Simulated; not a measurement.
## Run report: CH4Cl2Sn, molecular dynamics (part 1 of 4)

The run: molecular dynamics of CH4Cl2Sn. Method and program: RKS PBE0/def2-SVP.

It belongs to a series of runs on one base structure; here: dynamics from the highest image of the converged band. Figures and captions count atoms from 1; the log counts them from 0 in places.

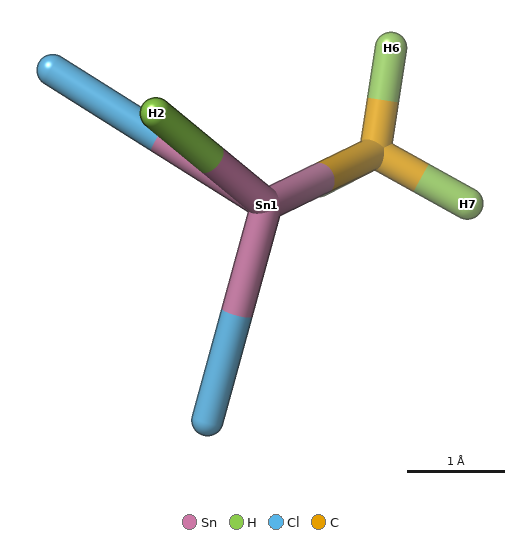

Figure 1. The starting structure (stick view, seen at a tilt; atoms are numbered from 1 in the order of the input). Sticks mark near contacts. Bond lengths as drawn: Cl–Sn 2.37 to 2.65 Å, C–H 1.10 Å, C–Sn 2.15 Å and H–Sn 1.79 Å.

Key numbers:

| quantity | value |
| --- | --- |
| outcome | finished |
| mean temperature over the second half | 1493 K |
| trajectory | 200 steps, 100 fs |
| ensemble | nve |
| temperature in the input | 300.0 K |
| time step | 0.5 fs |
| potential energy (last step) | −31961.8376 eV |
| mean-field energy (last step) | −31961.8376 eV |
| largest force (length of the vector) (last step) | 2.812 eV/Å |
| hardware | 2 threads of Arm Neoverse V1, 24 GiB of memory available, shared host |
| wall time | 9.1 min (CPU time 17 min) |
| peak memory | 0.22 GiB |

So short a trajectory is not equilibrated.

Input:
```yaml
crystal:
  periodic: [false, false, false]
  atoms:
    - { symbol: Sn, position_ang: [-0.41383, 0.049887, 0.424696] }
    - { symbol: H, position_ang: [0.839246, 0.263174, 1.686973] }
    - { symbol: Cl, position_ang: [2.184844, -0.374293, 0.742536] }
    - { symbol: Cl, position_ang: [-0.556871, 1.759527, -1.210818] }
    - { symbol: C, position_ang: [-1.011956, -1.701941, -0.672281] }
    - { symbol: H, position_ang: [-0.787569, -2.598891, -0.079721] }
    - { symbol: H, position_ang: [-2.087962, -1.64526, -0.88802] }
    - { symbol: H, position_ang: [-0.443902, -1.710903, -1.612966] }
basis:
  gaussian: { orbitals: def2-SVP }
hamiltonian:
  xc: pbe0
md:
  timestep: 0.5
  n_steps: 200
  ensemble: nve
  temperature: 300.0
  initial_velocities: maxwell_boltzmann
  seed: 5747
```

Run as:
```bash
dft run input.yaml --threads 2 --pin off --max-ram 3072MiB --backend cpu --events-out ev --progress --plain --runs-dir out
```

The program's output:
```
Engine: dft, aarch64-unknown-linux-gnu
Functional definition: PBE0
  parameter a = 0.25
  parameter kappa = 0.804
  parameter beta = 0.06672455060314922
  exchange = (1 - a)*pbe_x(kappa = kappa, mu = beta*pi^2/3) + a*exact_x
  correlation = pbe_c(beta = beta)
1094 factors; integrals over basis functions are off by at most 3.9e-4 eV
mean field evaluation 1: about -31956.2696 eV, gradient 4.4e1 eV
mean field evaluation 2: about -31951.9054 eV, gradient 5.6e1 eV
mean field evaluation 4: about -31961.3597 eV, gradient 2.3e0 eV
mean field evaluation 8: about -31961.4064 eV, gradient 6.8e-2 eV
mean field evaluation 16: about -31961.4064 eV, gradient 6.5e-5 eV
mean field -31961.40642132 eV, -1174.5600217641 hartree, gradient 6.5e-5 eV, S^2 0.000000; 0 other end points of the search recorded, 0 dependent functions left out
the calculation of the forces begins
reference -31961.40644890 eV, -1174.5600227776 hartree; 33, 33 occupied and 63, 63 virtual orbitals, 1094 factors
md step     0: t =     0.00 fs  T =   300.0 K  F+E_penalty+E_count = -31961.40642132 eV  E_kin = 0.232668 eV  conserved = -31961.17375332 eV  (26 SCF iters)
these checks for a lower state are left out or cut short: starts, cluster_reference, orbital_swaps, neighbouring_geometries, increment
1094 factors; integrals over basis functions are off by at most 4.1e-4 eV
mean field -31961.40355244 eV, -1174.5599163346 hartree, gradient 2.1e-5 eV, S^2 0.000000; 0 other end points of the search recorded, 0 dependent functions left out
the calculation of the forces begins
reference -31961.40358000 eV, -1174.5599173475 hartree; 33, 33 occupied and 63, 63 virtual orbitals, 1094 factors
md step     1: t =     0.50 fs  T =   296.4 K  F+E_penalty+E_count = -31961.40355244 eV  E_kin = 0.229839 eV  conserved = -31961.17371304 eV  (25 SCF iters)
[... from here on the SCF iterations and repeated set-up lines of each step are left out, up to the last step ...]
md step     2: t =     1.00 fs  T =   286.2 K  F+E_penalty+E_count = -31961.39555676 eV  E_kin = 0.221952 eV  conserved = -31961.17360485 eV  (26 SCF iters)
md step     3: t =     1.50 fs  T =   271.6 K  F+E_penalty+E_count = -31961.38413691 eV  E_kin = 0.210672 eV  conserved = -31961.17346490 eV  (25 SCF iters)
md step     4: t =     2.00 fs  T =   255.5 K  F+E_penalty+E_count = -31961.37150398 eV  E_kin = 0.198171 eV  conserved = -31961.17333301 eV  (25 SCF iters)
md step     5: t =     2.50 fs  T =   240.5 K  F+E_penalty+E_count = -31961.35974842 eV  E_kin = 0.186506 eV  conserved = -31961.17324205 eV  (25 SCF iters)
md step     6: t =     3.00 fs  T =   228.4 K  F+E_penalty+E_count = -31961.35031624 eV  E_kin = 0.177106 eV  conserved = -31961.17321052 eV  (25 SCF iters)
md step     7: t =     3.50 fs  T =   219.8 K  F+E_penalty+E_count = -31961.34371033 eV  E_kin = 0.170470 eV  conserved = -31961.17323995 eV  (25 SCF iters)
md step     8: t =     4.00 fs  T =   214.2 K  F+E_penalty+E_count = -31961.33946496 eV  E_kin = 0.166149 eV  conserved = -31961.17331592 eV  (25 SCF iters)
md step     9: t =     4.50 fs  T =   210.1 K  F+E_penalty+E_count = -31961.33637913 eV  E_kin = 0.162968 eV  conserved = -31961.17341140 eV  (25 SCF iters)
md step    10: t =     5.00 fs  T =   205.6 K  F+E_penalty+E_count = -31961.33294922 eV  E_kin = 0.159456 eV  conserved = -31961.17349323 eV  (26 SCF iters)
md step    11: t =     5.50 fs  T =   199.0 K  F+E_penalty+E_count = -31961.32790256 eV  E_kin = 0.154374 eV  conserved = -31961.17352872 eV  (25 SCF iters)
md step    12: t =     6.00 fs  T =   189.8 K  F+E_penalty+E_count = -31961.32070979 eV  E_kin = 0.147213 eV  conserved = -31961.17349649 eV  (26 SCF iters)
md step    13: t =     6.50 fs  T =   178.6 K  F+E_penalty+E_count = -31961.31191559 eV  E_kin = 0.138520 eV  conserved = -31961.17339560 eV  (26 SCF iters)
md step    14: t =     7.00 fs  T =   167.5 K  F+E_penalty+E_count = -31961.30313283 eV  E_kin = 0.129880 eV  conserved = -31961.17325302 eV  (25 SCF iters)
md step    15: t =     7.50 fs  T =   159.2 K  F+E_penalty+E_count = -31961.29660835 eV  E_kin = 0.123490 eV  conserved = -31961.17311827 eV  (25 SCF iters)
md step    16: t =     8.00 fs  T =   156.5 K  F+E_penalty+E_count = -31961.29444673 eV  E_kin = 0.121402 eV  conserved = -31961.17304521 eV  (25 SCF iters)
md step    17: t =     8.50 fs  T =   160.8 K  F+E_penalty+E_count = -31961.29778254 eV  E_kin = 0.124717 eV  conserved = -31961.17306574 eV  (25 SCF iters)
md step    18: t =     9.00 fs  T =   171.6 K  F+E_penalty+E_count = -31961.30629531 eV  E_kin = 0.133123 eV  conserved = -31961.17317190 eV  (26 SCF iters)
md step    19: t =     9.50 fs  T =   187.0 K  F+E_penalty+E_count = -31961.31833218 eV  E_kin = 0.145013 eV  conserved = -31961.17331892 eV  (27 SCF iters)
md step    20: t =    10.00 fs  T =   203.9 K  F+E_penalty+E_count = -31961.33159288 eV  E_kin = 0.158145 eV  conserved = -31961.17344757 eV  (27 SCF iters)
md step    21: t =    10.50 fs  T =   219.9 K  F+E_penalty+E_count = -31961.34404288 eV  E_kin = 0.170532 eV  conserved = -31961.17351113 eV  (27 SCF iters)
md step    22: t =    11.00 fs  T =   233.6 K  F+E_penalty+E_count = -31961.35464340 eV  E_kin = 0.181151 eV  conserved = -31961.17349287 eV  (27 SCF iters)
md step    23: t =    11.50 fs  T =   245.3 K  F+E_penalty+E_count = -31961.36363025 eV  E_kin = 0.190223 eV  conserved = -31961.17340687 eV  (27 SCF iters)
md step    24: t =    12.00 fs  T =   256.6 K  F+E_penalty+E_count = -31961.37231422 eV  E_kin = 0.199027 eV  conserved = -31961.17328704 eV  (27 SCF iters)
md step    25: t =    12.50 fs  T =   270.0 K  F+E_penalty+E_count = -31961.38256440 eV  E_kin = 0.209393 eV  conserved = -31961.17317173 eV  (27 SCF iters)
md step    26: t =    13.00 fs  T =   287.7 K  F+E_penalty+E_count = -31961.39620893 eV  E_kin = 0.223118 eV  conserved = -31961.17309104 eV  (26 SCF iters)
md step    27: t =    13.50 fs  T =   311.4 K  F+E_penalty+E_count = -31961.41455534 eV  E_kin = 0.241495 eV  conserved = -31961.17305999 eV  (26 SCF iters)
md step    28: t =    14.00 fs  T =   341.8 K  F+E_penalty+E_count = -31961.43814249 eV  E_kin = 0.265064 eV  conserved = -31961.17307815 eV  (25 SCF iters)
md step    29: t =    14.50 fs  T =   378.6 K  F+E_penalty+E_count = -31961.46674010 eV  E_kin = 0.293608 eV  conserved = -31961.17313234 eV  (32 SCF iters)
md step    30: t =    15.00 fs  T =   420.8 K  F+E_penalty+E_count = -31961.49955136 eV  E_kin = 0.326349 eV  conserved = -31961.17320187 eV  (31 SCF iters)
md step    31: t =    15.50 fs  T =   467.1 K  F+E_penalty+E_count = -31961.53554658 eV  E_kin = 0.362285 eV  conserved = -31961.17326205 eV  (31 SCF iters)
md step    32: t =    16.00 fs  T =   516.5 K  F+E_penalty+E_count = -31961.57385807 eV  E_kin = 0.400569 eV  conserved = -31961.17328940 eV  (31 SCF iters)
md step    33: t =    16.50 fs  T =   568.5 K  F+E_penalty+E_count = -31961.61415063 eV  E_kin = 0.440882 eV  conserved = -31961.17326848 eV  (31 SCF iters)
md step    34: t =    17.00 fs  T =   623.6 K  F+E_penalty+E_count = -31961.65685711 eV  E_kin = 0.483657 eV  conserved = -31961.17320018 eV  (31 SCF iters)
md step    35: t =    17.50 fs  T =   683.4 K  F+E_penalty+E_count = -31961.70315206 eV  E_kin = 0.530044 eV  conserved = -31961.17310764 eV  (31 SCF iters)
md step    36: t =    18.00 fs  T =   749.8 K  F+E_penalty+E_count = -31961.75458489 eV  E_kin = 0.581552 eV  conserved = -31961.17303282 eV  (31 SCF iters)
md step    37: t =    18.50 fs  T =   824.5 K  F+E_penalty+E_count = -31961.81243366 eV  E_kin = 0.639412 eV  conserved = -31961.17302119 eV  (31 SCF iters)
md step    38: t =    19.00 fs  T =   907.6 K  F+E_penalty+E_count = -31961.87701931 eV  E_kin = 0.703920 eV  conserved = -31961.17309944 eV  (31 SCF iters)
md step    39: t =    19.50 fs  T =   998.1 K  F+E_penalty+E_count = -31961.94731052 eV  E_kin = 0.774050 eV  conserved = -31961.17326033 eV  (27 SCF iters)
md step    40: t =    20.00 fs  T =  1092.9 K  F+E_penalty+E_count = -31962.02104121 eV  E_kin = 0.847576 eV  conserved = -31961.17346515 eV  (31 SCF iters)
md step    41: t =    20.50 fs  T =  1188.4 K  F+E_penalty+E_count = -31962.09530050 eV  E_kin = 0.921637 eV  conserved = -31961.17366337 eV  (31 SCF iters)
md step    42: t =    21.00 fs  T =  1281.0 K  F+E_penalty+E_count = -31962.16730839 eV  E_kin = 0.993494 eV  conserved = -31961.17381457 eV  (31 SCF iters)
md step    43: t =    21.50 fs  T =  1368.2 K  F+E_penalty+E_count = -31962.23503221 eV  E_kin = 1.061128 eV  conserved = -31961.17390417 eV  (31 SCF iters)
md step    44: t =    22.00 fs  T =  1448.6 K  F+E_penalty+E_count = -31962.29741350 eV  E_kin = 1.123469 eV  conserved = -31961.17394428 eV  (31 SCF iters)
md step    45: t =    22.50 fs  T =  1521.8 K  F+E_penalty+E_count = -31962.35419217 eV  E_kin = 1.180232 eV  conserved = -31961.17396051 eV  (31 SCF iters)
md step    46: t =    23.00 fs  T =  1587.9 K  F+E_penalty+E_count = -31962.40551220 eV  E_kin = 1.231536 eV  conserved = -31961.17397625 eV  (31 SCF iters)
md step    47: t =    23.50 fs  T =  1647.2 K  F+E_penalty+E_count = -31962.45153278 eV  E_kin = 1.277525 eV  conserved = -31961.17400762 eV  (31 SCF iters)
md step    48: t =    24.00 fs  T =  1699.5 K  F+E_penalty+E_count = -31962.49215906 eV  E_kin = 1.318100 eV  conserved = -31961.17405907 eV  (31 SCF iters)
md step    49: t =    24.50 fs  T =  1744.3 K  F+E_penalty+E_count = -31962.52695601 eV  E_kin = 1.352832 eV  conserved = -31961.17412414 eV  (31 SCF iters)
md step    50: t =    25.00 fs  T =  1780.7 K  F+E_penalty+E_count = -31962.55523300 eV  E_kin = 1.381041 eV  conserved = -31961.17419151 eV  (31 SCF iters)
md step    51: t =    25.50 fs  T =  1807.7 K  F+E_penalty+E_count = -31962.57621630 eV  E_kin = 1.401968 eV  conserved = -31961.17424839 eV  (31 SCF iters)
md step    52: t =    26.00 fs  T =  1824.5 K  F+E_penalty+E_count = -31962.58926488 eV  E_kin = 1.414986 eV  conserved = -31961.17427858 eV  (25 SCF iters)
md step    53: t =    26.50 fs  T =  1830.7 K  F+E_penalty+E_count = -31962.59411989 eV  E_kin = 1.419852 eV  conserved = -31961.17426820 eV  (25 SCF iters)
md step    54: t =    27.00 fs  T =  1827.0 K  F+E_penalty+E_count = -31962.59113968 eV  E_kin = 1.416934 eV  conserved = -31961.17420556 eV  (25 SCF iters)
md step    55: t =    27.50 fs  T =  1814.7 K  F+E_penalty+E_count = -31962.58147314 eV  E_kin = 1.407382 eV  conserved = -31961.17409088 eV  (25 SCF iters)
md step    56: t =    28.00 fs  T =  1796.3 K  F+E_penalty+E_count = -31962.56704758 eV  E_kin = 1.393106 eV  conserved = -31961.17394168 eV  (25 SCF iters)
md step    57: t =    28.50 fs  T =  1774.8 K  F+E_penalty+E_count = -31962.55028507 eV  E_kin = 1.376493 eV  conserved = -31961.17379207 eV  (25 SCF iters)
md step    58: t =    29.00 fs  T =  1753.4 K  F+E_penalty+E_count = -31962.53356308 eV  E_kin = 1.359879 eV  conserved = -31961.17368438 eV  (28 SCF iters)
md step    59: t =    29.50 fs  T =  1734.1 K  F+E_penalty+E_count = -31962.51858083 eV  E_kin = 1.344934 eV  conserved = -31961.17364666 eV  (25 SCF iters)
md step    60: t =    30.00 fs  T =  1717.8 K  F+E_penalty+E_count = -31962.50593476 eV  E_kin = 1.332257 eV  conserved = -31961.17367802 eV  (25 SCF iters)
md step    61: t =    30.50 fs  T =  1703.8 K  F+E_penalty+E_count = -31962.49513311 eV  E_kin = 1.321385 eV  conserved = -31961.17374834 eV  (23 SCF iters)
md step    62: t =    31.00 fs  T =  1690.7 K  F+E_penalty+E_count = -31962.48505893 eV  E_kin = 1.311246 eV  conserved = -31961.17381321 eV  (25 SCF iters)
md step    63: t =    31.50 fs  T =  1677.3 K  F+E_penalty+E_count = -31962.47464715 eV  E_kin = 1.300810 eV  conserved = -31961.17383747 eV  (25 SCF iters)
md step    64: t =    32.00 fs  T =  1662.8 K  F+E_penalty+E_count = -31962.46342352 eV  E_kin = 1.289611 eV  conserved = -31961.17381243 eV  (24 SCF iters)
md step    65: t =    32.50 fs  T =  1647.7 K  F+E_penalty+E_count = -31962.45165266 eV  E_kin = 1.277897 eV  conserved = -31961.17375533 eV  (24 SCF iters)
md step    66: t =    33.00 fs  T =  1632.9 K  F+E_penalty+E_count = -31962.44008346 eV  E_kin = 1.266385 eV  conserved = -31961.17369811 eV  (24 SCF iters)
md step    67: t =    33.50 fs  T =  1619.2 K  F+E_penalty+E_count = -31962.42946707 eV  E_kin = 1.255796 eV  conserved = -31961.17367090 eV  (24 SCF iters)
md step    68: t =    34.00 fs  T =  1607.1 K  F+E_penalty+E_count = -31962.42009940 eV  E_kin = 1.246412 eV  conserved = -31961.17368775 eV  (24 SCF iters)
md step    69: t =    34.50 fs  T =  1596.1 K  F+E_penalty+E_count = -31962.41159146 eV  E_kin = 1.237846 eV  conserved = -31961.17374575 eV  (24 SCF iters)
md step    70: t =    35.00 fs  T =  1584.8 K  F+E_penalty+E_count = -31962.40290484 eV  E_kin = 1.229075 eV  conserved = -31961.17382955 eV  (24 SCF iters)
md step    71: t =    35.50 fs  T =  1571.3 K  F+E_penalty+E_count = -31962.39257892 eV  E_kin = 1.218659 eV  conserved = -31961.17392017 eV  (24 SCF iters)
md step    72: t =    36.00 fs  T =  1553.8 K  F+E_penalty+E_count = -31962.37903396 eV  E_kin = 1.205035 eV  conserved = -31961.17399873 eV  (24 SCF iters)
md step    73: t =    36.50 fs  T =  1530.3 K  F+E_penalty+E_count = -31962.36087343 eV  E_kin = 1.186825 eV  conserved = -31961.17404847 eV  (24 SCF iters)
md step    74: t =    37.00 fs  T =  1499.7 K  F+E_penalty+E_count = -31962.33715450 eV  E_kin = 1.163099 eV  conserved = -31961.17405559 eV  (25 SCF iters)
md step    75: t =    37.50 fs  T =  1461.7 K  F+E_penalty+E_count = -31962.30761222 eV  E_kin = 1.133601 eV  conserved = -31961.17401082 eV  (24 SCF iters)
md step    76: t =    38.00 fs  T =  1416.9 K  F+E_penalty+E_count = -31962.27279529 eV  E_kin = 1.098880 eV  conserved = -31961.17391574 eV  (24 SCF iters)
md step    77: t =    38.50 fs  T =  1367.1 K  F+E_penalty+E_count = -31962.23403144 eV  E_kin = 1.060245 eV  conserved = -31961.17378614 eV  (24 SCF iters)
md step    78: t =    39.00 fs  T =  1314.6 K  F+E_penalty+E_count = -31962.19317294 eV  E_kin = 1.019522 eV  conserved = -31961.17365055 eV  (24 SCF iters)
md step    79: t =    39.50 fs  T =  1261.8 K  F+E_penalty+E_count = -31962.15215792 eV  E_kin = 0.978618 eV  conserved = -31961.17354031 eV  (23 SCF iters)
md step    80: t =    40.00 fs  T =  1210.8 K  F+E_penalty+E_count = -31962.11254012 eV  E_kin = 0.939065 eV  conserved = -31961.17347493 eV  (24 SCF iters)
md step    81: t =    40.50 fs  T =  1162.7 K  F+E_penalty+E_count = -31962.07520361 eV  E_kin = 0.901752 eV  conserved = -31961.17345158 eV  (24 SCF iters)
md step    82: t =    41.00 fs  T =  1117.9 K  F+E_penalty+E_count = -31962.04041352 eV  E_kin = 0.866967 eV  conserved = -31961.17344682 eV  (28 SCF iters)
md step    83: t =    41.50 fs  T =  1076.3 K  F+E_penalty+E_count = -31962.00817410 eV  E_kin = 0.834744 eV  conserved = -31961.17343054 eV  (24 SCF iters)
md step    84: t =    42.00 fs  T =  1038.3 K  F+E_penalty+E_count = -31961.97868446 eV  E_kin = 0.805300 eV  conserved = -31961.17338398 eV  (23 SCF iters)
md step    85: t =    42.50 fs  T =  1004.8 K  F+E_penalty+E_count = -31961.95262318 eV  E_kin = 0.779312 eV  conserved = -31961.17331087 eV  (24 SCF iters)
md step    86: t =    43.00 fs  T =   977.2 K  F+E_penalty+E_count = -31961.93109518 eV  E_kin = 0.757860 eV  conserved = -31961.17323525 eV  (23 SCF iters)
md step    87: t =    43.50 fs  T =   956.8 K  F+E_penalty+E_count = -31961.91527073 eV  E_kin = 0.742083 eV  conserved = -31961.17318762 eV  (24 SCF iters)
md step    88: t =    44.00 fs  T =   944.8 K  F+E_penalty+E_count = -31961.90591971 eV  E_kin = 0.732731 eV  conserved = -31961.17318868 eV  (23 SCF iters)
md step    89: t =    44.50 fs  T =   941.1 K  F+E_penalty+E_count = -31961.90308883 eV  E_kin = 0.729850 eV  conserved = -31961.17323923 eV  (24 SCF iters)
md step    90: t =    45.00 fs  T =   944.8 K  F+E_penalty+E_count = -31961.90607247 eV  E_kin = 0.732750 eV  conserved = -31961.17332233 eV  (24 SCF iters)
md step    91: t =    45.50 fs  T =   954.5 K  F+E_penalty+E_count = -31961.91365331 eV  E_kin = 0.740240 eV  conserved = -31961.17341346 eV  (24 SCF iters)
md step    92: t =    46.00 fs  T =   968.3 K  F+E_penalty+E_count = -31961.92446371 eV  E_kin = 0.750972 eV  conserved = -31961.17349175 eV  (24 SCF iters)
md step    93: t =    46.50 fs  T =   984.8 K  F+E_penalty+E_count = -31961.93730465 eV  E_kin = 0.763759 eV  conserved = -31961.17354577 eV  (24 SCF iters)
md step    94: t =    47.00 fs  T =  1002.8 K  F+E_penalty+E_count = -31961.95133443 eV  E_kin = 0.777762 eV  conserved = -31961.17357225 eV  (24 SCF iters)
md step    95: t =    47.50 fs  T =  1021.9 K  F+E_penalty+E_count = -31961.96613094 eV  E_kin = 0.792558 eV  conserved = -31961.17357302 eV  (24 SCF iters)
md step    96: t =    48.00 fs  T =  1042.0 K  F+E_penalty+E_count = -31961.98166901 eV  E_kin = 0.808116 eV  conserved = -31961.17355299 eV  (24 SCF iters)
md step    97: t =    48.50 fs  T =  1063.4 K  F+E_penalty+E_count = -31961.99824266 eV  E_kin = 0.824722 eV  conserved = -31961.17352059 eV  (24 SCF iters)
md step    98: t =    49.00 fs  T =  1086.8 K  F+E_penalty+E_count = -31962.01633062 eV  E_kin = 0.842842 eV  conserved = -31961.17348894 eV  (24 SCF iters)
md step    99: t =    49.50 fs  T =  1112.6 K  F+E_penalty+E_count = -31962.03639554 eV  E_kin = 0.862922 eV  conserved = -31961.17347354 eV  (23 SCF iters)
md step   100: t =    50.00 fs  T =  1141.3 K  F+E_penalty+E_count = -31962.05864817 eV  E_kin = 0.885161 eV  conserved = -31961.17348720 eV  (23 SCF iters)
md step   101: t =    50.50 fs  T =  1172.5 K  F+E_penalty+E_count = -31962.08286303 eV  E_kin = 0.909331 eV  conserved = -31961.17353222 eV  (23 SCF iters)
md step   102: t =    51.00 fs  T =  1205.3 K  F+E_penalty+E_count = -31962.10836264 eV  E_kin = 0.934768 eV  conserved = -31961.17359425 eV  (24 SCF iters)
```
